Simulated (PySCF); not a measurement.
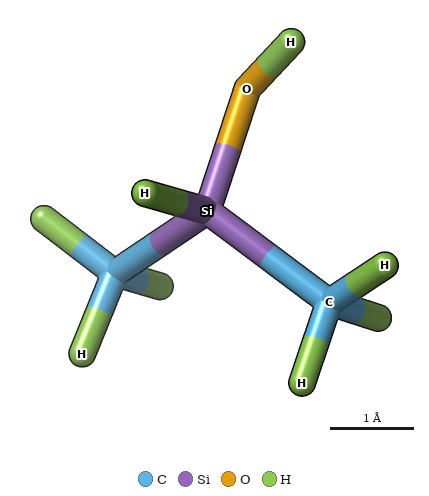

**Figure 1.** The structure as given in the input (stick view, seen at a tilt). Bond lengths as drawn: C–H 1.10 Å, C–Si 1.86 to 1.87 Å, H–O 0.96 Å, H–Si 1.50 Å and O–Si 1.67 Å.

C₂H₈OSi: frequency calculation

System: C₂H₈OSi (dimethylsilanol), SMILES C[SiH](C)O.
Method: PBE0/pcSseg-1 displacements along normal modes, gas phase (PySCF 2.14.0).

The input sets isotopic masses.

Input file
```
{"job": {"xc": "PBE0", "basis": "pcSseg-1", "grid": 2, "temperatures": [700, 1000], "kind": "vib", "mass_numbers": [12, 28, 12, 16, 1, 1, 1, 1, 1, 1, 1, 1]}, "charge": 0, "multiplicity": 1}
C     -1.471442    -0.582174    -0.208735
Si     0.107452     0.412062    -0.350862
C      1.547369    -0.475971     0.424997
O     -0.015136     1.867463     0.462267
H     -2.328339    -0.057467    -0.649072
H     -1.376960    -1.542411    -0.731838
H     -1.714357    -0.794899     0.839476
H      0.370733     0.664588    -1.802613
H      2.465556     0.116617     0.344276
H      1.362978    -0.662445     1.489636
H      1.726661    -1.442452    -0.061078
H     -0.669721     2.494345     0.139437
```

The first line tells a small driver script what to run in PySCF; the rest is the geometry in Å.

Run as:
```bash
OMP_NUM_THREADS=1 python <driver script> task.json out
```

Output
```
mode    cm-1    km/mol   phi_rrr   E(+)/cm-1  E(-)/cm-1
  1    143.61     3.71     -13.3      71.64      73.15
  2    169.43     0.36      -1.8      64.87      65.12
  3    188.77    40.78       0.1      62.92      63.07
  4    225.45    45.67     -32.3      77.62      80.12
  5    246.98    22.41      15.4      46.73      45.98
  6    278.94    24.61       2.1      51.34      51.12
  7    614.39    12.64      -2.2     111.94     111.95
  8    645.82     2.56     -98.1     112.84     119.87
  9    697.50    12.32      -0.4     126.01     126.31
 10    724.65    96.88     -74.4     129.63     134.91
 11    762.62    51.67       6.1     138.04     137.37
 12    818.26    11.31     -76.1     144.72     150.28
 13    837.42   143.97     -71.9     149.38     154.72
 14    867.43    59.18      -4.8     156.41     156.68
 15    927.46   222.60     -11.0     166.71     167.81
 16    953.38   173.50     -42.1     170.32     173.27
 17   1283.54    70.06     -58.5     229.16     233.41
 18   1289.60    33.50     131.4     237.10     227.63
 19   1442.88     4.07       9.3     260.07     259.48
 20   1445.98     0.40      -5.4     260.02     260.60
 21   1451.58     8.25     -41.2     259.85     262.82
 22   1458.19    18.13      29.5     263.56     261.45
 23   2203.53   197.65    1234.7     444.17     355.48
 24   3042.31     2.83   -1046.2     511.65     586.90
 25   3051.01     1.86    1046.6     588.48     513.20
 26   3129.43     5.82     207.6     573.66     558.68
 27   3135.49     4.22    -813.3     538.18     596.46
 28   3140.59     4.94     146.5     573.31     562.92
 29   3146.62     2.85    -945.4     535.60     603.47
 30   3897.33    92.01    2605.4     803.23     616.47
```

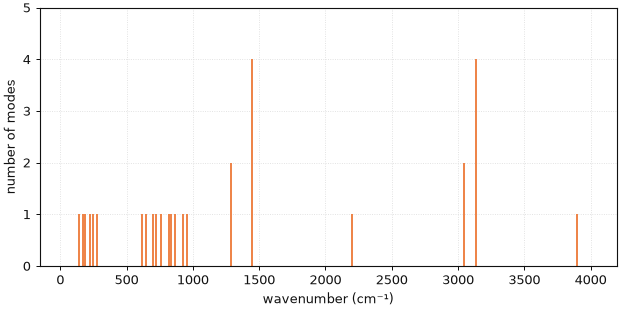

**Figure 2.** Harmonic vibrational wavenumbers from the force constants; neighbouring modes closer than 17 cm⁻¹ are counted in one stick. 30 modes from 144 to 3897 cm⁻¹, none imaginary.

Key numbers

| quantity | value |
| --- | --- |
| outcome | converged |
| wavenumbers, lowest and highest | 144 and 3897 cm⁻¹ |
| hardware | 1 CPU thread, shared host |
| wall time | 9.7 min |
| peak memory | 0.63 GiB |

Hardware used: one thread of Arm Neoverse V1. The machine was shared with other jobs.
